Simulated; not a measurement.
# The potential step between two gates: 2H-VSe2 bilayer, 2H (AA')

Two oppositely charged gates put a neutral stack in a displacement field D. The voltage between them is D/ε₀ times an electrical distance, shorter than the real one because the stack screens.

Set-up. Plane waves with PAW datasets (the program's set soft_2), PBEsol-D3(BJ); isolated slab, charged sheets 4 Å from the outer atoms behind model barriers, atoms held. Voltages count from the uncharged case.

| run | D/ε₀ (V/nm) | step in an electron's potential, upper less lower gate (eV) |
| --- | --- | --- |
| run 1 | −3.619 | −2.150 |
| run 2 | −1.810 | −1.075 |
| run 3 | 0.000 | 0.000 |
| run 4 | 1.810 | 1.075 |
| run 5 | 3.619 | 2.150 |
| run 6 | 5.428 | ? |

Q: Estimate the withheld value from the rows shown.

A least-squares line through the 5 rows shown has slope 0.5941 and intercept 0.0000; no row lies more than 0.001 eV off it. The size of the slope, 0.594 nm, is the electrical distance; the sheets are 1.720 nm apart, and screening reaches beyond the outer atoms. At 5.428 it gives 0.5941 × 5.428 + 0.0000 = 3.225 eV, beyond the rows fitted. Rounding and scatter of the rows alone allow about ±0.001 eV there.

The run itself gives 3.225 eV: a miss of 0.000 eV, or 0.0 % of the value. Screening stays linear to within 1 % over this range.

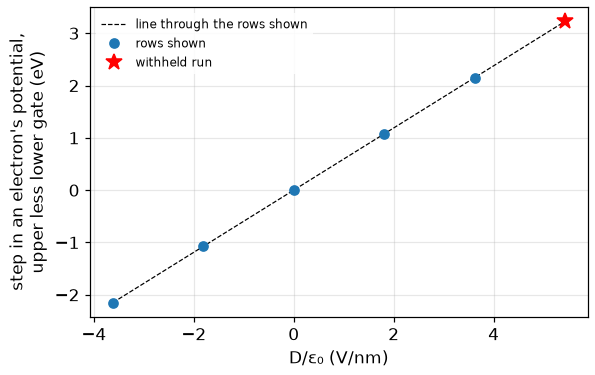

The fit and the withheld run.

Caveats: The gates are model sheets, not atoms.

Wall times in the study that this comes from, which may hold more runs than are used here (PBEsol-D3(BJ), spin-polarised, VSe2, 6 atoms, cutoff 420 eV), all on 4 threads of Arm Neoverse V1, shared host:

| run | k-mesh | runs | wall time |
| --- | --- | --- | --- |
| cell relaxation | 12×12×1 | 1 | 2.6 min |
| SCF, bands and DOS | 24×24×1 | 3 | 4 to 4.1 min each |
| SCF and bands | 24×24×1 | 3 | 3.8 to 3.9 min each |
